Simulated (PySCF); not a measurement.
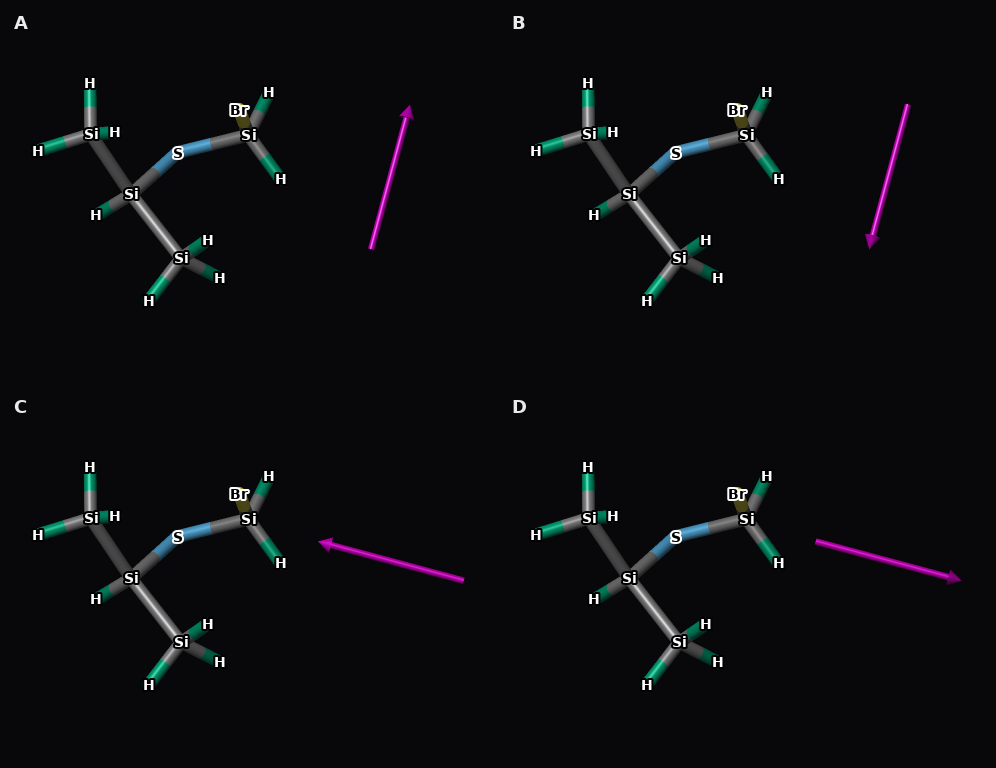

The same molecule four times, each with an arrow. The computed structure is the end point of a GFN2-xTB optimisation. No frequency run is at hand to confirm it as a minimum. Properties computed with CAM-B3LYP/def2-SVPD, gas phase (PySCF 2.14.0).

### Which arrow points along the dipole moment, from the negative to the positive end?

B. The dipole moment is 1.01 D.

The geometry is semi-empirical. Around Br, Si such bond lengths and angles can be off by a tenth of an ångström or more and by several degrees, and values that hang on the shape move with them.

Timing: the TDDFT CAM-B3LYP/def2-SVPD run behind this (15 atoms in its input) took 2.1 min on one thread of Arm Neoverse N1, with a peak memory of 1.1 GiB. The host was shared with other jobs.
